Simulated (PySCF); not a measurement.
**C2H7FOSi2: core-level calculation**

System: C2H7FOSi2.
Method: delta-SCF UKS B3LYP, pcX-2 on the ionised atom, pcseg-1 elsewhere, spin-free X2C (PySCF 2.14.0).

Figures and captions count atoms from 1; the log counts them from 0 in places.

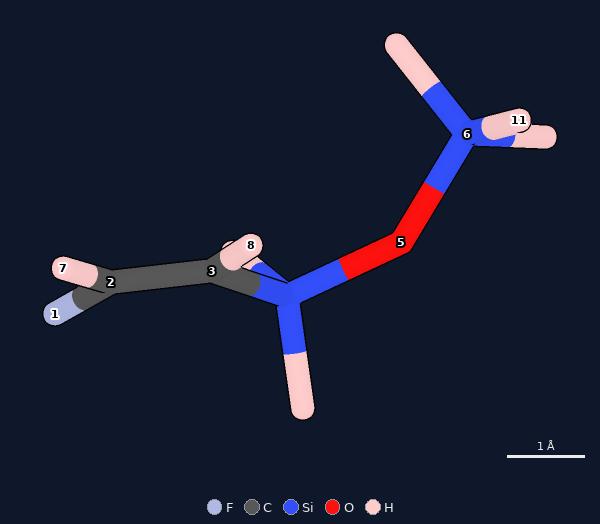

Figure 1. The structure as given in the input (stick view, seen at an oblique angle; atoms are numbered from 1 in the order of the input).

### Input
```
{"job": {"kind": "xps", "xc": "B3LYP"}, "charge": 0, "multiplicity": 1}
F      3.114723     0.573413     0.785528
C      2.685489     0.177757    -0.412280
C      1.446236    -0.265815    -0.600961
Si     0.168699    -0.382959     0.756114
O     -1.324993    -0.562222     0.054460
Si    -2.556075     0.200115    -0.748206
H      3.468786     0.268987    -1.172895
H      1.196708    -0.579706    -1.619654
H      0.408860    -1.578513     1.612342
H      0.197586     0.848173     1.600794
H     -2.773118    -0.469967    -2.063684
H     -3.808416     0.115508     0.057518
H     -2.218783     1.638614    -0.981994
```

The first line tells a small driver script what to run in PySCF; the rest is the geometry in Å.

Hardware: 1 CPU thread, shared host.

Command:
```bash
OMP_NUM_THREADS=1 python <driver script> task.json out
```

### What the program printed
```
ground state, core basis on atom 0 (F), 158 functions
  cycle   1  E = -835.68822791  |g| = 8.81e-01
  cycle   2  E = -835.36132337  |g| = 1.57e+00
  cycle   3  E = -835.82542032  |g| = 1.44e-01
  cycle   4  E = -835.82944787  |g| = 6.57e-02
  cycle   5  E = -835.83008077  |g| = 1.72e-02
  cycle   6  E = -835.83013540  |g| = 4.38e-03
  cycle   7  E = -835.83013856  |g| = 5.12e-04
  cycle   8  E = -835.83013776  |g| = 3.80e-04
  E(ground) = -835.82970126 Eh
hole in F 1s of atom 0
  cycle   1  E = -809.45952424  |g| = 2.60e+00
  cycle   2  E = -807.56274825  |g| = 2.65e+00
[... 98 cycles left out ...]
  cycle   1  E = -831.57239723  |g| = 1.22e+00
  cycle   2  E = -830.25094102  |g| = 1.47e+00
  cycle   3  E = -831.65406286  |g| = 6.17e-01
  cycle   4  E = -831.86930298  |g| = 1.69e-01
  cycle   5  E = -831.88063862  |g| = 1.55e-01
  cycle   6  E = -831.88998508  |g| = 2.65e-02
  cycle   7  E = -831.89031079  |g| = 6.20e-03
  cycle   8  E = -831.89032818  |g| = 2.77e-03
  cycle   9  E = -831.89033170  |g| = 9.19e-04
  cycle  10  E = -831.89033151  |g| = 2.69e-04
  E(ion) = -831.88994158 Eh   <S^2> = 0.7517   hole on atom = 1.002   binding energy = 107.829 eV
  2p3/2 = 107.585 eV   2p1/2 = 108.206 eV
```

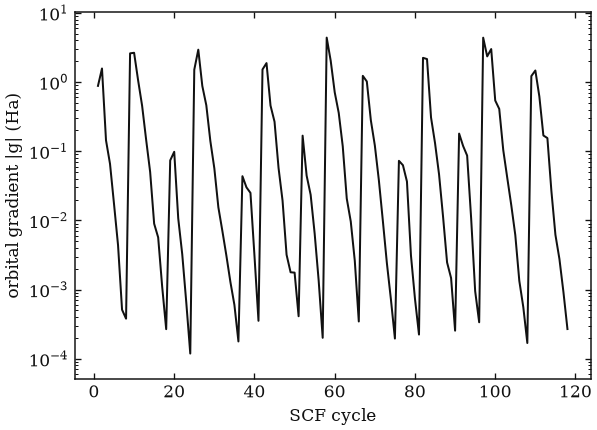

Figure 2. Convergence of the self-consistent field: orbital gradient |g| against the SCF cycle. All cycles printed in the log are drawn one after another.

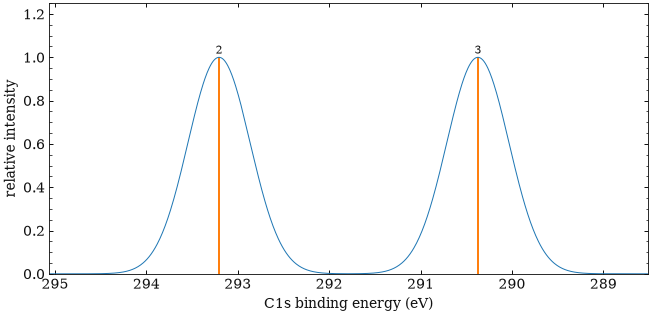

Figure 3. C1s binding energies by ΔSCF of the atoms computed, labelled by atom number, with a Gaussian envelope of 0.8 eV full width. They run from 290.37 eV (atom 3) to 293.20 eV (atom 2).

### Results in brief

```json
{"quantity": "outcome", "value": "converged"}
{"quantity": "wall time", "value": "2 min"}
{"quantity": "peak memory", "value": "0.71 GiB"}
```

Hardware: one thread of Arm Neoverse N1. The machine was shared with other jobs.
